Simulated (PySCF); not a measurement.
# Run report: BF, geometry relaxation

BF (13768-60-0), SMILES [B]F, computed with PBE/6-31G*, RKS (PySCF 2.14.0).

The geometry comes from this level: PBE0-D4/def2-TZVP symmetrised. Figures and captions count atoms from 1; the log counts them from 0 in places.

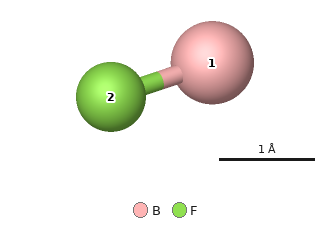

**Figure 1.** The starting structure (ball-and-stick view, seen at a tilt; atoms are numbered from 1 in the order of the input). Bond lengths as drawn: B–F 1.26 Å.

**Input (calc.py)**
```python
import numpy
from pyscf import gto, dft, symm
from pyscf.hessian import thermo
from pyscf.geomopt.geometric_solver import kernel as optimise

molecule = gto.M(
    atom=[
    ('B', (0.000000, 0.000000, -0.631545)),
    ('F', (0.000000, 0.000000, 0.631545)),
],
    basis='6-31g*',
    max_memory=1860,
    spin=0,
    verbose=3,
)

ks = dft.RKS(molecule)
ks.xc = 'pbe'
ks.conv_tol = 1e-10
ks.grids.level = 4
converged, mol_eq = optimise(ks, maxsteps=80)
print('converged:', converged)
print(mol_eq.tostring())

ks.reset(mol_eq)
molecule = mol_eq
ks.kernel()
energy = ks.e_tot
print('Final energy', energy)
hess = ks.Hessian().kernel()
modes = thermo.harmonic_analysis(molecule, hess)
print('frequencies (1/cm)', numpy.round(modes['freq_wavenumber'], 1))
symm.geom.TOLERANCE = 1e-3  # for the symmetry number
th = thermo.thermo(ks, modes['freq_au'], 298.15, 101325)
thermo.dump_thermo(molecule, th)
```

Command:
```bash
OMP_NUM_THREADS=1 python calc.py
```

**Output**
```
#|     Arguments passed to driver run_optimizer():      |#
customengine              <pyscf.geomopt.geometric_solver.PySCFEngine object>
maxiter                   80
----------------------------------------------------------
Custom engine selected.
Bonds will be generated from interatomic distances less than 1.20 times sum of covalent radii
6 internal coordinates being used (instead of 6 Cartesians)
Internal coordinate system (atoms numbered from 1):
Distance 1-2
Translation-X 1-2
Translation-Y 1-2
Translation-Z 1-2
Rotation-A 1-2
Rotation-B 1-2
Rotation-C 1-2
<class 'geometric.internal.Distance'> : 1
<class 'geometric.internal.TranslationX'> : 1
<class 'geometric.internal.TranslationY'> : 1
<class 'geometric.internal.TranslationZ'> : 1
<class 'geometric.internal.RotationA'> : 1
<class 'geometric.internal.RotationB'> : 1
<class 'geometric.internal.RotationC'> : 1
> ===== Optimization Info: ====
> Job type: Energy minimization
> Maximum number of optimization cycles: 80
> Initial / maximum trust radius (Angstrom): 0.100 / 0.300
> Convergence Criteria:
> Will converge when all 5 criteria are reached:
>  |Delta-E| < 1.00e-06
>  RMS-Grad  < 3.00e-04
>  Max-Grad  < 4.50e-04
>  RMS-Disp  < 1.20e-03
>  Max-Disp  < 1.80e-03
> === End Optimization Info ===

Geometry optimization cycle 1
Cartesian coordinates (Angstrom)
 Atom        New coordinates             dX        dY        dZ
   B   0.000000   0.000000  -0.631545    0.000000  0.000000  0.000000
   F   0.000000   0.000000   0.631545    0.000000  0.000000  0.000000

WARN: Mole.unit (angstrom) is changed to Bohr

converged SCF energy = -124.513062088182
--------------- RKS_Scanner gradients ---------------
         x                y                z
0 B    -0.0000000000    -0.0000000000     0.0215866139
1 F     0.0000000000    -0.0000000000    -0.0215905685
----------------------------------------------
cycle 1: E = -124.513062088  dE = -124.513  norm(grad) = 0.0305309
Step    0 : Gradient = 2.159e-02/2.159e-02 (rms/max) Energy = -124.5130620882
Hessian Eigenvalues: 5.00000e-02 5.00000e-02 5.00000e-02 ... 5.00000e-02 5.00000e-02 7.85818e-01

Geometry optimization cycle 2
Cartesian coordinates (Angstrom)
 Atom        New coordinates             dX        dY        dZ
   B   0.000000   0.000000  -0.638772    0.000000  0.000000 -0.007227
   F  -0.000000   0.000000   0.638856   -0.000000  0.000000  0.007311
converged SCF energy = -124.513451578513
--------------- RKS_Scanner gradients ---------------
         x                y                z
0 B    -0.0000000000    -0.0000000000     0.0070024453
1 F    -0.0000000000    -0.0000000000    -0.0070025713
----------------------------------------------
cycle 2: E = -124.513451579  dE = -0.00038949  norm(grad) = 0.00990304
Step    1 : Displace = 7.269e-03/7.269e-03 (rms/max) Trust = 1.000e-01 (=) Grad = 7.003e-03/7.003e-03 (rms/max) E (change) = -124.5134515785 (-3.895e-04) Quality = 1.313
Hessian Eigenvalues: 5.00000e-02 5.00000e-02 5.00000e-02 ... 5.00000e-02 5.00000e-02 5.30929e-01

Geometry optimization cycle 3
Cartesian coordinates (Angstrom)
 Atom        New coordinates             dX        dY        dZ
   B   0.000000   0.000000  -0.642260    0.000000  0.000000 -0.003488
   F  -0.000000   0.000000   0.642348    0.000000  0.000000  0.003492
converged SCF energy = -124.513500684507
--------------- RKS_Scanner gradients ---------------
         x                y                z
0 B     0.0000000000    -0.0000000000     0.0004951433
1 F    -0.0000000000    -0.0000000000    -0.0004938991
----------------------------------------------
cycle 3: E = -124.513500685  dE = -4.9106e-05  norm(grad) = 0.000699359
Step    2 : Displace = 3.490e-03/3.490e-03 (rms/max) Trust = 1.414e-01 (+) Grad = 4.945e-04/4.951e-04 (rms/max) E (change) = -124.5135006845 (-4.911e-05) Quality = 1.063
Hessian Eigenvalues: 5.00000e-02 5.00000e-02 5.00000e-02 ... 5.00000e-02 5.00000e-02 4.93434e-01

Geometry optimization cycle 4
Cartesian coordinates (Angstrom)
 Atom        New coordinates             dX        dY        dZ
   B   0.000000   0.000000  -0.642539   -0.000000  0.000000 -0.000279
   F   0.000000   0.000000   0.642599    0.000000  0.000000  0.000251
converged SCF energy = -124.513500938605
--------------- RKS_Scanner gradients ---------------
         x                y                z
0 B    -0.0000000000     0.0000000000     0.0000129403
1 F     0.0000000000    -0.0000000000    -0.0000116308
----------------------------------------------
cycle 4: E = -124.513500939  dE = -2.54098e-07  norm(grad) = 1.73991e-05
```

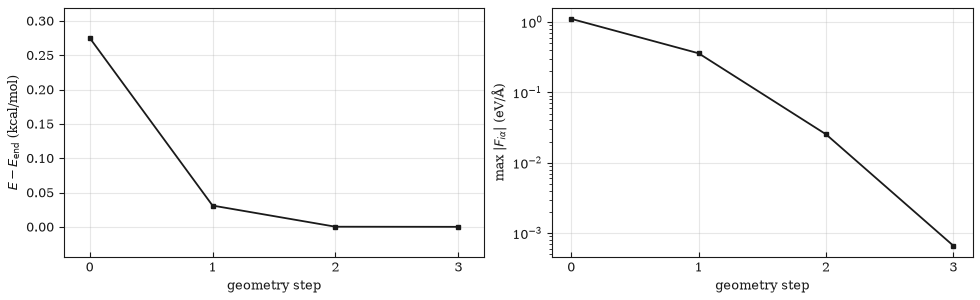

**Figure 2.** Progress of the relaxation, step by step (steps are counted from 0). The largest moves after the best rigid fit, 0.011 Å, are those of B1 and F2. Largest moves by element: B 0.011 Å, F 0.011 Å. Among the contacts that change: B1–F2 1.263 → 1.285 Å. The energy falls by 0.28 kcal/mol in 3 geometry steps. Largest force component: 1.1 eV/Å at the start, 0.00067 eV/Å at the end. (Atoms are counted from 1 in the order of the input.)

```
Step    3 : Displace = 2.652e-04/2.652e-04 (rms/max) Trust = 2.000e-01 (+) Grad = 1.230e-05/1.294e-05 (rms/max) E (change) = -124.5135009386 (-2.541e-07) Quality = 1.025
Hessian Eigenvalues: 5.00000e-02 5.00000e-02 5.00000e-02 ... 5.00000e-02 5.00000e-02 4.93434e-01
Converged! =D

converged: True
B           0.00000000        0.00000000       -0.64253914
F           0.00000000        0.00000000        0.64259856
converged SCF energy = -124.513500938605
Final energy -124.51350093860546
frequencies (1/cm) [1356.8]
temperature 298.1500 [K]
pressure 101325.00 [Pa]
Rotational constants [GHz] inf 44.41338 44.41338
Symmetry number 1
Zero-point energy (ZPE) 0.00309 [Eh]   8115.255 [J/mol]
                           tot       elec      trans        rot        vib
Entropy [J/mol/K]       200.569      0.000    151.085     49.394      0.090
Cv [J/mol/K]             21.299      0.000     12.472      8.314      0.513
Cp [J/mol/K]             29.613      0.000     20.786      8.314      0.513
Internal energy [J/mol]                      3718.434   2478.956   8138.563
Internal energy [Eh]   -124.50804  -124.51350
Enthalpy [J/mol]                             6197.391   2478.956   8138.563
Enthalpy [Eh]          -124.50710
Gibbs free energy [J/mol]                  -38848.481 -12247.947   8111.698
Gibbs free energy [Eh] -124.52987
```

**Trajectory as extended XYZ (Å, eV, eV/Å), 4 frames, from step=0 to step=3**
```
2
Properties=species:S:1:pos:R:3:forces:R:3 step=0 energy=-3388.17303
B     0.0000    0.0000   -0.6315    0.0000   0.0000  -1.1100
F     0.0000    0.0000    0.6315    0.0000   0.0000   1.1102
2
Properties=species:S:1:pos:R:3:forces:R:3 step=1 energy=-3388.18362
B     0.0000    0.0000   -0.6388    0.0000   0.0000  -0.3601
F     0.0000    0.0000    0.6389    0.0000   0.0000   0.3601
2
Properties=species:S:1:pos:R:3:forces:R:3 step=2 energy=-3388.18496
B     0.0000    0.0000   -0.6423    0.0000   0.0000  -0.0255
F     0.0000    0.0000    0.6423    0.0000   0.0000   0.0254
2
Properties=species:S:1:pos:R:3:forces:R:3 step=3 energy=-3388.18497
B     0.0000    0.0000   -0.6425    0.0000   0.0000  -0.0007
F     0.0000    0.0000    0.6426    0.0000   0.0000   0.0006
```

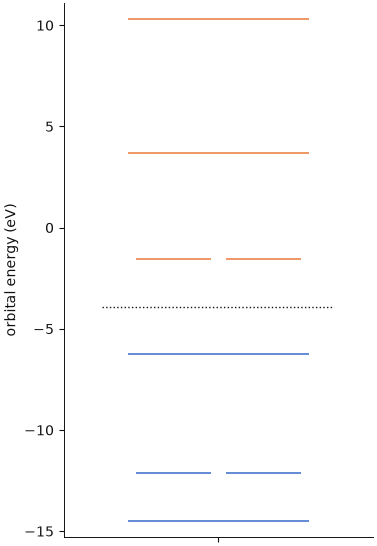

**Figure 3.** Orbital energies near the frontier; the dotted line parts filled from empty levels, and levels within 0.02 eV of each other stand side by side. Highest filled −6.25 eV, lowest empty −1.56 eV, 4.69 eV apart.

**Summary**

| quantity | value |
| --- | --- |
| outcome | converged |
| total energy | −124.513501 hartree |
| basis functions | 28 |
| HOMO | −6.25 eV |
| LUMO | −1.56 eV |
| zero-point energy | 0.003091 hartree |
| dipole moment | 1.13 D |
| wavenumbers, lowest and highest | 1357 cm⁻¹ |
| hardware | 1 thread of Arm Neoverse V1, 24 GiB of memory available, shared host |
| wall time | 8.4 s |
| peak memory | 0.46 GiB |
